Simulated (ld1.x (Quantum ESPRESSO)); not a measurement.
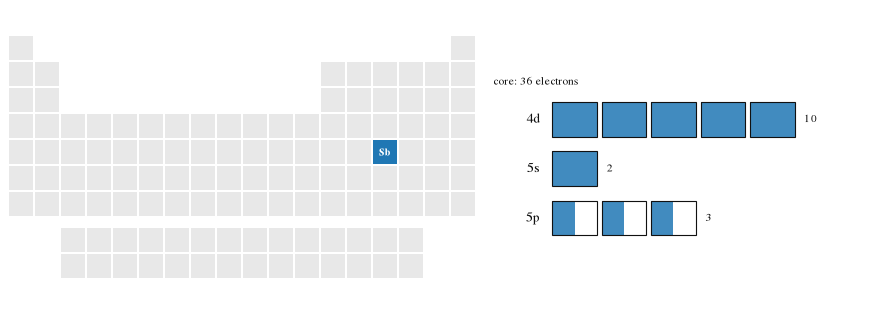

Left, the place of antimony in the periodic table; right, the valence shells of the reference configuration: a box for each of the 2l + 1 orbitals, shaded by the share of the shell that is filled, with the electron count at the right.

Sb: pseudopotential generation (part 1 of 2)

- system: antimony (Sb, Z = 51), core [Kr], reference valence 4d10 5s2 5p3, valence charge 15.
- method: PAW potential, PBEsol, fully relativistic, made with ld1.x (Quantum ESPRESSO) 7.5

**The input**
```
 &input
   title='Sb', zed=51., rel=2, dft='PBESOL', iswitch=3,
   config='[Kr] 4d10 4f-2 5s2 5p3', rel_dist='average',
   nld=7, rlderiv=2.60, eminld=-4.0, emaxld=5.0, deld=0.02
 /
 &inputp
   pseudotype=3, lpaw=.true., tm=.true., lloc=-1, rcloc=2.34,
   nlcc=.true., new_core_ps=.true., rcore=0.80,
   which_augfun='BESSEL', rmatch_augfun=1.45,
   file_pseudopw='Sb.UPF', file_wfcaegen='ae.wfc', file_wfcncgen='nc.wfc', file_beta='beta', file_chi='chi', file_wfcusgen='us.wfc'
 /
8
5S  1  0   2.00   0.00  1.55  2.00  0.0
5S  1  0   0.00  -0.65  1.55  2.00  0.0
5P  2  1   3.00   0.00  1.70  2.40  0.0
5P  2  1   0.00   2.20  1.70  2.40  0.0
4D  3  2  10.00   0.00  1.30  1.60  0.0
4D  3  2   0.00  -0.10  1.30  1.60  0.0
4F  4  3  -2.00   0.25  2.00  2.20  0.0
4F  4  3  -2.00   0.95  2.00  2.20  0.0
 &test
   configts(1)='4d10 5s2 5p3'
 /
```

**Input of the test run**
```
 &input
   title='Sb', zed=51., rel=2, dft='PBESOL', iswitch=2,
   config='[Kr] 4d10 4f-2 5s2 5p3', rel_dist='average'
 /
 &test
   file_pseudo='Sb.UPF', nconf=8,
   configts(1)='4d10 5s2 5p3',
   configts(2)='4d10 5s2 5p2',
   configts(3)='4d10 5s2 5p1',
   configts(4)='4d10 5s2 5p0',
   configts(5)='4d10 5s2 5p3.3',
   configts(6)='4d10 5s1 5p0',
   configts(7)='4d10 5s1 5p3',
   configts(8)='4d9 5s2 5p4'
 /
```

Hardware: 1 CPU thread, shared host.

Launched with:
```bash
ld1.x < Sb.in > Sb.out
```

**Log**
```
     Program LD1 v.7.5
     --------------------------- All-electron run ----------------------------

     Sb
     dirac relativistic calculation

     atomic number is 51.00
     dft =PBESOL   lsd =0 sic =0 latt =0  beta=0.20 tr2=1.0E-14
     Exchange-correlation= PBESOL
                           (   1   4  10   8   0   0   0)
     mesh =1243 r(mesh) =  98.80758 a.u. xmin = -7.00 dx = 0.01250
     1 Ry =  13.60569312 eV, c = 137.03599908

     n l j   nl                  e(Ry)          e(Ha)          e(eV)
     Spin orbit split results
     1 0 0.5 1S 1( 2.00)     -2224.7638     -1112.3819    -30269.4538
     2 0 0.5 2S 1( 2.00)      -338.4562      -169.2281     -4604.9312
     2 1 0.5 2P 1( 2.00)      -316.6786      -158.3393     -4308.6313
     2 1 1.5 2P 1( 4.00)      -298.1850      -149.0925     -4057.0133
     3 0 0.5 3S 1( 2.00)       -66.3393       -33.1697      -902.5924
     3 1 0.5 3P 1( 2.00)       -57.4375       -28.7188      -781.4770
     3 1 1.5 3P 1( 4.00)       -54.0254       -27.0127      -735.0528
     4 0 0.5 4S 1( 2.00)       -10.9138        -5.4569      -148.4903
     4 1 0.5 4P 1( 2.00)        -7.9026        -3.9513      -107.5203
     4 1 1.5 4P 1( 4.00)        -7.2693        -3.6346       -98.9035
     3 2 1.5 3D 1( 4.00)       -38.2944       -19.1472      -521.0217
     3 2 2.5 3D 1( 6.00)       -37.5850       -18.7925      -511.3698
     4 2 1.5 4D 1( 4.00)        -2.5111        -1.2555       -34.1647
     4 2 2.5 4D 1( 6.00)        -2.4195        -1.2098       -32.9190
     5 0 0.5 5S 1( 2.00)        -0.9455        -0.4727       -12.8638
     5 1 0.5 5P 1( 1.00)        -0.3873        -0.1937        -5.2698
     5 1 1.5 5P 1( 2.00)        -0.3420        -0.1710        -4.6525
     Averaged results
     1 0     1S 1( 2.00)     -2224.7638     -1112.3819    -30269.4538
     2 0     2S 1( 2.00)      -338.4562      -169.2281     -4604.9312
     2 1     2P 1( 6.00)      -304.3495      -152.1748     -4140.8860
     3 0     3S 1( 2.00)       -66.3393       -33.1697      -902.5924
     3 1     3P 1( 6.00)       -55.1628       -27.5814      -750.5276
     4 0     4S 1( 2.00)       -10.9138        -5.4569      -148.4903
     4 1     4P 1( 6.00)        -7.4804        -3.7402      -101.7758
     3 2     3D 1(10.00)       -37.8687       -18.9344      -515.2306
     4 2     4D 1(10.00)        -2.4561        -1.2281       -33.4173
     4 3     4F 1( 0.00)        -0.5403        -0.2701        -7.3507
     5 0     5S 1( 2.00)        -0.9455        -0.4727       -12.8638
     5 1     5P 1( 3.00)        -0.3571        -0.1785        -4.8583

     final scf error:  6.7E-15 reached in  25 iterations

     Etot =  -12961.348633 Ry,   -6480.674316 Ha, -176348.131957 eV

     Ekin =   13676.673656 Ry,    6838.336828 Ha,  186080.624708 eV
     Encl =  -31480.391339 Ry,  -15740.195669 Ha, -428312.543950 eV
     Eh   =    5177.850357 Ry,    2588.925178 Ha,   70448.242992 eV
     Exc  =    -335.481307 Ry,    -167.740653 Ha,   -4564.455706 eV

     normalization and overlap integrals

     s(1S/1S) =  1.000000  <r> =   0.0284  <r2> =    0.0011  r(max) =   0.0184
     s(2S/2S) =  1.000000  <r> =   0.1223  <r2> =    0.0177  r(max) =   0.1034
     s(2P/2P) =  1.000000  <r> =   0.1033  <r2> =    0.0131  r(max) =   0.0805
     s(2P/2P) =  1.000000  <r> =   0.1088  <r2> =    0.0144  r(max) =   0.0846
     s(3S/3S) =  1.000000  <r> =   0.3305  <r2> =    0.1250  r(max) =   0.2991
     s(3P/3P) =  1.000000  <r> =   0.3210  <r2> =    0.1198  r(max) =   0.2881
     s(3P/3P) =  1.000000  <r> =   0.3323  <r2> =    0.1282  r(max) =   0.2954
     s(4S/4S) =  1.000000  <r> =   0.7909  <r2> =    0.7078  r(max) =   0.7266
     s(4P/4P) =  1.000000  <r> =   0.8325  <r2> =    0.7917  r(max) =   0.7450
     s(4P/4P) =  1.000000  <r> =   0.8619  <r2> =    0.8486  r(max) =   0.7735
     s(3D/3D) =  1.000000  <r> =   0.3034  <r2> =    0.1093  r(max) =   0.2419
     s(3D/3D) =  1.000000  <r> =   0.3070  <r2> =    0.1117  r(max) =   0.2449
     s(4D/4D) =  1.000000  <r> =   1.0234  <r2> =    1.2384  r(max) =   0.8442
     s(4D/4D) =  1.000000  <r> =   1.0368  <r2> =    1.2716  r(max) =   0.8549
     s(5S/5S) =  1.000000  <r> =   2.2244  <r2> =    5.6372  r(max) =   1.9025
     s(5P/5P) =  1.000000  <r> =   2.8127  <r2> =    9.2049  r(max) =   2.2664
     s(5P/5P) =  1.000000  <r> =   2.9528  <r2> =   10.1583  r(max) =   2.3826

     ------------------------ End of All-electron run ------------------------

     --------------------- Generating PAW atomic setup --------------------

      Generating local potential from pseudized AE potential:
      Matching radius rcloc =   2.3400

      Local pseudo, rcloc= 2.324 Estimated cut-off energy=     4.59 Ry

      Computing core charge for nlcc:

       r > 0.80 : true rho core
      Core charge pseudized with two Bessel functions
      Integrated core pseudo-charge :  11.45

     Fully relativistic calculation: |psi|^2

     Wfc 5S LC norm =  0.99991418 SC norm =  0.00008354 missing  0.00000228
     Speed at rcutus      0.782 a.u.,  v/c =  0.005705,  (v/c)^2 =  0.00003255

     Wfc 5P LC norm =  0.99994746 SC norm =  0.00005230 missing  0.00000025
     Speed at rcutus      0.633 a.u.,  v/c =  0.004621,  (v/c)^2 =  0.00002136

     Wfc 5P LC norm =  0.99995247 SC norm =  0.00004272 missing  0.00000481
     Speed at rcutus      0.635 a.u.,  v/c =  0.004630,  (v/c)^2 =  0.00002144

     Wfc 4D LC norm =  0.99963683 SC norm =  0.00036316 missing  0.00000002
     Speed at rcutus      0.506 a.u.,  v/c =  0.003695,  (v/c)^2 =  0.00001366

     Wfc 4D LC norm =  0.99964485 SC norm =  0.00035503 missing  0.00000013
     Speed at rcutus      0.542 a.u.,  v/c =  0.003956,  (v/c)^2 =  0.00001565
      Wfc-us  5S rcutus= 2.000  Estimated cut-off energy=    11.35 Ry
      Wfc-us  5S rcutus= 2.000  Estimated cut-off energy=    11.80 Ry
      Wfc-us  5P rcutus= 2.383  Estimated cut-off energy=    13.31 Ry
      Wfc-us  5P rcutus= 2.383  Estimated cut-off energy=    13.19 Ry
      Wfc-us  5P rcutus= 2.383  Estimated cut-off energy=    21.34 Ry
      Wfc-us  5P rcutus= 2.383  Estimated cut-off energy=    20.28 Ry
      Wfc-us  4D rcutus= 1.597  Estimated cut-off energy=    47.08 Ry
      Wfc-us  4D rcutus= 1.597  Estimated cut-off energy=    47.00 Ry
      Wfc-us  4D rcutus= 1.597  Estimated cut-off energy=    79.55 Ry
      Wfc-us  4D rcutus= 1.597  Estimated cut-off energy=    78.74 Ry
      Wfc-us  4F rcutus= 2.210  Estimated cut-off energy=    29.13 Ry
      Wfc-us  4F rcutus= 2.210  Estimated cut-off energy=    29.13 Ry
      Wfc-us  4F rcutus= 2.210  Estimated cut-off energy=    29.97 Ry
      Wfc-us  4F rcutus= 2.210  Estimated cut-off energy=    29.97 Ry

     Required augmentation: BESSEL   radius:    1.450000
     Suggested rho cutoff for augmentation:  72.20 Ry

     Estimated PAW energy = -470.782373 Ryd

     The PAW screened D coefficients
     1.28890     1.01094     0.00000     0.00000     0.00000     0.00000
     0.00000     0.00000     0.00000     0.00000     0.00000     0.00000
     0.00000     0.00000
     1.01094     0.79306     0.00000     0.00000     0.00000     0.00000
     0.00000     0.00000     0.00000     0.00000     0.00000     0.00000
     0.00000     0.00000
     0.00000     0.00000     0.48965     0.00000     0.54929     0.00000
     0.00000     0.00000     0.00000     0.00000     0.00000     0.00000
     0.00000     0.00000
     0.00000     0.00000     0.00000     0.44313     0.00000     0.52669
     0.00000     0.00000     0.00000     0.00000     0.00000     0.00000
     0.00000     0.00000
     0.00000     0.00000     0.54929     0.00000     0.65939     0.00000
     0.00000     0.00000     0.00000     0.00000     0.00000     0.00000
     0.00000     0.00000
     0.00000     0.00000     0.00000     0.52669     0.00000     0.66486
     0.00000     0.00000     0.00000     0.00000     0.00000     0.00000
     0.00000     0.00000
     0.00000     0.00000     0.00000     0.00000     0.00000     0.00000
    -4.66055     0.00000    -3.60622     0.00000     0.00000     0.00000
     0.00000     0.00000
     0.00000     0.00000     0.00000     0.00000     0.00000     0.00000
     0.00000    -4.57546     0.00000    -3.43412     0.00000     0.00000
     0.00000     0.00000
     0.00000     0.00000     0.00000     0.00000     0.00000     0.00000
    -3.60622     0.00000    -5.34473     0.00000     0.00000     0.00000
     0.00000     0.00000
     0.00000     0.00000     0.00000     0.00000     0.00000     0.00000
     0.00000    -3.43412     0.00000    -4.58612     0.00000     0.00000
     0.00000     0.00000
     0.00000     0.00000     0.00000     0.00000     0.00000     0.00000
     0.00000     0.00000     0.00000     0.00000    -0.10902     0.00000
    -0.11662     0.00000
     0.00000     0.00000     0.00000     0.00000     0.00000     0.00000
     0.00000     0.00000     0.00000     0.00000     0.00000    -0.10878
     0.00000    -0.11640
     0.00000     0.00000     0.00000     0.00000     0.00000     0.00000
     0.00000     0.00000     0.00000     0.00000    -0.11662     0.00000
    -0.11808     0.00000
     0.00000     0.00000     0.00000     0.00000     0.00000     0.00000
     0.00000     0.00000     0.00000     0.00000     0.00000    -0.11640
     0.00000    -0.11795

     The PAW descreened D coefficients (US)
     0.10882     0.08322     0.00000     0.00000     0.00000     0.00000
     0.00000     0.00000     0.00000     0.00000     0.00000     0.00000
     0.00000     0.00000
     0.08322     0.06372     0.00000     0.00000     0.00000     0.00000
     0.00000     0.00000     0.00000     0.00000     0.00000     0.00000
     0.00000     0.00000
     0.00000     0.00000    -0.36600     0.00000    -0.43328     0.00000
     0.00000     0.00000     0.00000     0.00000     0.00000     0.00000
     0.00000     0.00000
     0.00000     0.00000     0.00000    -0.27951     0.00000    -0.35826
     0.00000     0.00000     0.00000     0.00000     0.00000     0.00000
     0.00000     0.00000
     0.00000     0.00000    -0.43328     0.00000    -0.51253     0.00000
     0.00000     0.00000     0.00000     0.00000     0.00000     0.00000
     0.00000     0.00000
     0.00000     0.00000     0.00000    -0.35826     0.00000    -0.44988
     0.00000     0.00000     0.00000     0.00000     0.00000     0.00000
     0.00000     0.00000
     0.00000     0.00000     0.00000     0.00000     0.00000     0.00000
    -2.57453     0.00000    -3.46615     0.00000     0.00000     0.00000
     0.00000     0.00000
     0.00000     0.00000     0.00000     0.00000     0.00000     0.00000
     0.00000    -2.57600     0.00000    -3.18440     0.00000     0.00000
     0.00000     0.00000
     0.00000     0.00000     0.00000     0.00000     0.00000     0.00000
    -3.46615     0.00000    -6.43515     0.00000     0.00000     0.00000
     0.00000     0.00000
     0.00000     0.00000     0.00000     0.00000     0.00000     0.00000
     0.00000    -3.18440     0.00000    -5.38930     0.00000     0.00000
     0.00000     0.00000
     0.00000     0.00000     0.00000     0.00000     0.00000     0.00000
     0.00000     0.00000     0.00000     0.00000     0.01870     0.00000
     0.06737     0.00000
     0.00000     0.00000     0.00000     0.00000     0.00000     0.00000
     0.00000     0.00000     0.00000     0.00000     0.00000     0.01706
     0.00000     0.06569
     0.00000     0.00000     0.00000     0.00000     0.00000     0.00000
     0.00000     0.00000     0.00000     0.00000     0.06737     0.00000
     0.13587     0.00000
     0.00000     0.00000     0.00000     0.00000     0.00000     0.00000
     0.00000     0.00000     0.00000     0.00000     0.00000     0.06569
     0.00000     0.13380

     ------------------- End of pseudopotential generation -------------------

     --------------------------- All-electron run ----------------------------

     Sb
     dirac relativistic calculation

     atomic number is 51.00
     dft = SLA  PW   PSX  PSC   lsd =0 sic =0 latt =0  beta=0.20 tr2=1.0E-14
     Exchange-correlation=  SLA  PW   PSX  PSC
                           (   1   4  10   8   0   0   0)
     mesh =1243 r(mesh) =  98.80758 a.u. xmin = -7.00 dx = 0.01250
     1 Ry =  13.60569312 eV, c = 137.03599908

     n l j   nl                  e(Ry)          e(Ha)          e(eV)
     Spin orbit split results
     1 0 0.5 1S 1( 2.00)     -2224.7638     -1112.3819    -30269.4538
     2 0 0.5 2S 1( 2.00)      -338.4562      -169.2281     -4604.9312
     2 1 0.5 2P 1( 2.00)      -316.6786      -158.3393     -4308.6313
     2 1 1.5 2P 1( 4.00)      -298.1850      -149.0925     -4057.0133
     3 0 0.5 3S 1( 2.00)       -66.3393       -33.1697      -902.5924
     3 1 0.5 3P 1( 2.00)       -57.4375       -28.7188      -781.4770
     3 1 1.5 3P 1( 4.00)       -54.0254       -27.0127      -735.0528
     4 0 0.5 4S 1( 2.00)       -10.9138        -5.4569      -148.4903
     4 1 0.5 4P 1( 2.00)        -7.9026        -3.9513      -107.5203
     4 1 1.5 4P 1( 4.00)        -7.2693        -3.6346       -98.9035
     3 2 1.5 3D 1( 4.00)       -38.2944       -19.1472      -521.0217
     3 2 2.5 3D 1( 6.00)       -37.5850       -18.7925      -511.3698
     4 2 1.5 4D 1( 4.00)        -2.5111        -1.2555       -34.1647
     4 2 2.5 4D 1( 6.00)        -2.4195        -1.2098       -32.9190
     5 0 0.5 5S 1( 2.00)        -0.9455        -0.4727       -12.8638
     5 1 0.5 5P 1( 1.00)        -0.3873        -0.1937        -5.2698
     5 1 1.5 5P 1( 2.00)        -0.3420        -0.1710        -4.6525
     Averaged results
     1 0     1S 1( 2.00)     -2224.7638     -1112.3819    -30269.4538
     2 0     2S 1( 2.00)      -338.4562      -169.2281     -4604.9312
     2 1     2P 1( 6.00)      -304.3495      -152.1748     -4140.8860
     3 0     3S 1( 2.00)       -66.3393       -33.1697      -902.5924
     3 1     3P 1( 6.00)       -55.1628       -27.5814      -750.5276
     4 0     4S 1( 2.00)       -10.9138        -5.4569      -148.4903
     4 1     4P 1( 6.00)        -7.4804        -3.7402      -101.7758
     3 2     3D 1(10.00)       -37.8687       -18.9344      -515.2306
     4 2     4D 1(10.00)        -2.4561        -1.2281       -33.4173
     4 3     4F 1( 0.00)        -0.5403        -0.2701        -7.3507
     5 0     5S 1( 2.00)        -0.9455        -0.4727       -12.8638
     5 1     5P 1( 3.00)        -0.3571        -0.1785        -4.8583

     final scf error:  6.7E-15 reached in  25 iterations

     Etot =  -12961.348633 Ry,   -6480.674316 Ha, -176348.131957 eV

     Ekin =   13676.673656 Ry,    6838.336828 Ha,  186080.624708 eV
     Encl =  -31480.391339 Ry,  -15740.195669 Ha, -428312.543950 eV
     Eh   =    5177.850357 Ry,    2588.925178 Ha,   70448.242992 eV
     Exc  =    -335.481307 Ry,    -167.740653 Ha,   -4564.455706 eV

     normalization and overlap integrals

     s(1S/1S) =  1.000000  <r> =   0.0284  <r2> =    0.0011  r(max) =   0.0184
     s(2S/2S) =  1.000000  <r> =   0.1223  <r2> =    0.0177  r(max) =   0.1034
     s(2P/2P) =  1.000000  <r> =   0.1033  <r2> =    0.0131  r(max) =   0.0805
     s(2P/2P) =  1.000000  <r> =   0.1088  <r2> =    0.0144  r(max) =   0.0846
     s(3S/3S) =  1.000000  <r> =   0.3305  <r2> =    0.1250  r(max) =   0.2991
     s(3P/3P) =  1.000000  <r> =   0.3210  <r2> =    0.1198  r(max) =   0.2881
     s(3P/3P) =  1.000000  <r> =   0.3323  <r2> =    0.1282  r(max) =   0.2954
     s(4S/4S) =  1.000000  <r> =   0.7909  <r2> =    0.7078  r(max) =   0.7266
     s(4P/4P) =  1.000000  <r> =   0.8325  <r2> =    0.7917  r(max) =   0.7450
     s(4P/4P) =  1.000000  <r> =   0.8619  <r2> =    0.8486  r(max) =   0.7735
     s(3D/3D) =  1.000000  <r> =   0.3034  <r2> =    0.1093  r(max) =   0.2419
     s(3D/3D) =  1.000000  <r> =   0.3070  <r2> =    0.1117  r(max) =   0.2449
     s(4D/4D) =  1.000000  <r> =   1.0234  <r2> =    1.2384  r(max) =   0.8442
     s(4D/4D) =  1.000000  <r> =   1.0368  <r2> =    1.2716  r(max) =   0.8549
     s(5S/5S) =  1.000000  <r> =   2.2244  <r2> =    5.6372  r(max) =   1.9025
     s(5P/5P) =  1.000000  <r> =   2.8127  <r2> =    9.2049  r(max) =   2.2664
     s(5P/5P) =  1.000000  <r> =   2.9528  <r2> =   10.1583  r(max) =   2.3826

     ------------------------ End of All-electron run ------------------------

     Computing logarithmic derivative in   2.58427
     Computing logarithmic derivative in   2.58427
     Computing the partial wave expansion
     R is outside the sphere for l=    0 j= 0.50
     R is outside the sphere for l=    0 j= 0.50
     R is outside the sphere for l=    1 j= 0.50
     R is outside the sphere for l=    1 j= 0.50
     R is outside the sphere for l=    1 j= 1.50
     R is outside the sphere for l=    1 j= 1.50
     R is outside the sphere for l=    2 j= 1.50
     R is outside the sphere for l=    2 j= 1.50
     R is outside the sphere for l=    2 j= 2.50
     R is outside the sphere for l=    2 j= 2.50
     R is outside the sphere for l=    3 j= 2.50
     R is outside the sphere for l=    3 j= 2.50
     R is outside the sphere for l=    3 j= 3.50
     R is outside the sphere for l=    3 j= 3.50

     ---------------------- Testing the pseudopotential ----------------------

     Sb
     dirac relativistic calculation

     atomic number is 51.00   valence charge is 15.00
     dft = SLA  PW   PSX  PSC   lsd =0 sic =0 latt =0  beta=0.20 tr2=1.0E-14
     mesh =1243 r(mesh) =  98.80758 xmin = -7.00 dx = 0.01250

     n l  j  nl             e AE (Ry)       e PS (Ry)    De AE-PS (Ry)
     3 2 1.5 4D   1( 4.00)       -2.51106       -2.51106       -0.00000
     3 2 2.5 4D   1( 6.00)       -2.41950       -2.41950       -0.00000
     1 0 0.5 5S   1( 2.00)       -0.94547       -0.94547        0.00000
     2 1 0.5 5P   1( 1.00)       -0.38732       -0.38732       -0.00000
     2 1 1.5 5P   1( 2.00)       -0.34195       -0.34195        0.00000

     eps = 6.0E-15  iter =  4

     Etot =  -12961.348633 Ry,   -6480.674316 Ha, -176348.131957 eV
     Etotps =  -470.782378 Ry,    -235.391189 Ha,   -6405.320563 eV

     Ekin =     295.830360 Ry,     147.915180 Ha,    4024.977094 eV
     Encl =    -571.596258 Ry,    -285.798129 Ha,   -7776.963277 eV
     Ehrt =     140.464845 Ry,      70.232422 Ha,    1911.121573 eV
     Ecxc =    -335.481325 Ry,    -167.740662 Ha,   -4564.455953 eV
     (Ecc =     -23.767891 Ry,     -11.883946 Ha,    -323.378632 eV)

     ---------------------- End of pseudopotential test ----------------------
```

**Output of the test run (extracts)**
```
     ---------------------- Testing the pseudopotential ----------------------

     Sb
     dirac relativistic calculation

     atomic number is 51.00   valence charge is 15.00
     dft =SLA  PW   PSX  PSC   lsd =0 sic =0 latt =0  beta=0.20 tr2=1.0E-14
     mesh =1243 r(mesh) =  98.80758 xmin = -7.00 dx = 0.01250

     n l  j  nl             e AE (Ry)       e PS (Ry)    De AE-PS (Ry)
     3 2 1.5 4D   1( 4.00)       -2.51106       -2.51106       -0.00000
     3 2 2.5 4D   1( 6.00)       -2.41950       -2.41950       -0.00000
     1 0 0.5 5S   1( 2.00)       -0.94547       -0.94547        0.00000
     2 1 0.5 5P   1( 1.00)       -0.38732       -0.38732       -0.00000
     2 1 1.5 5P   1( 2.00)       -0.34195       -0.34195        0.00000

     eps = 6.0E-15  iter =  4

     Etot =  -12961.348633 Ry,   -6480.674316 Ha, -176348.131957 eV
     Etotps =  -470.782378 Ry,    -235.391189 Ha,   -6405.320563 eV

     Ekin =     295.830360 Ry,     147.915180 Ha,    4024.977094 eV
     Encl =    -571.596258 Ry,    -285.798129 Ha,   -7776.963277 eV
     Ehrt =     140.464845 Ry,      70.232422 Ha,    1911.121572 eV
     Ecxc =    -335.481325 Ry,    -167.740662 Ha,   -4564.455953 eV
     (Ecc =     -23.767891 Ry,     -11.883946 Ha,    -323.378632 eV)
```

(Continued in part 2.) Outcome of the run: generated.

The run behind this took 3.2 s (wall time) on one thread (processor not recorded).
